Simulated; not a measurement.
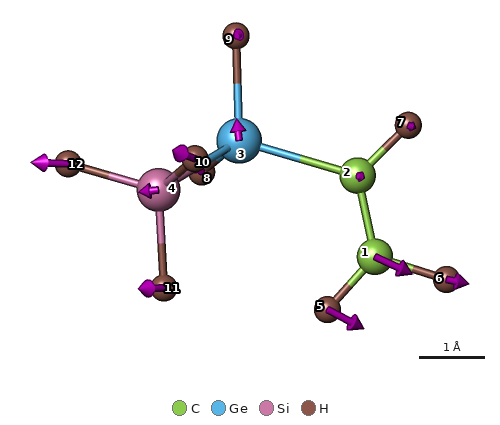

This is a relaxation of C$_{2}$H$_{8}$GeSi (coarse preliminary run). The starting structure is drawn; purple arrows show the displacements, 5 times their true length. The two geometries are superimposed by the best rigid fit.

A ball-and-stick model, seen at a tilt.

The start comes from a force field.

Level of theory: RKS PBE-D4/def2-SVP. Settings: force threshold 0.03 eV/Å; at most 200 steps.

Q: What did the optimiser do to the structure, and how much energy did it gain?

A: The atom that moves furthest after the best rigid fit is H5 (0.14 Å). By element the largest moves are H 0.14 Å, C 0.14 Å, Ge 0.07 Å, Si 0.07 Å. Near-neighbour distances that change, for instance: Si4–H10 1.402 → 1.505 Å, C1–C2 1.278 → 1.346 Å, Ge3–H8 1.488 → 1.555 Å, Ge3–H9 1.615 → 1.553 Å. Bond angles that change, for instance: C1–C2–Ge3 118.4° → 123.8°, Ge3–Si4–H11 104.3° → 109.4°, H10–Si4–H12 113.3° → 108.8°. Over 5 accepted moves (6 points after the start) the energy falls by 47.0 kJ/mol. Largest force component: 3.7 eV/Å at the start, 0.015 eV/Å at the end. The line search rejected the trial step at point 3 of the run, counted from 0.

Cost: the run behind this (12 atoms in its input) took 14 s of wall time on 4 threads of Intel Xeon Platinum 8259CL. The command was `dft run in.yaml --threads 4 --pin off --events-out ev --progress --plain --max-ram 10444MiB`. The host was shared, so the time is rough. The program was a development build.
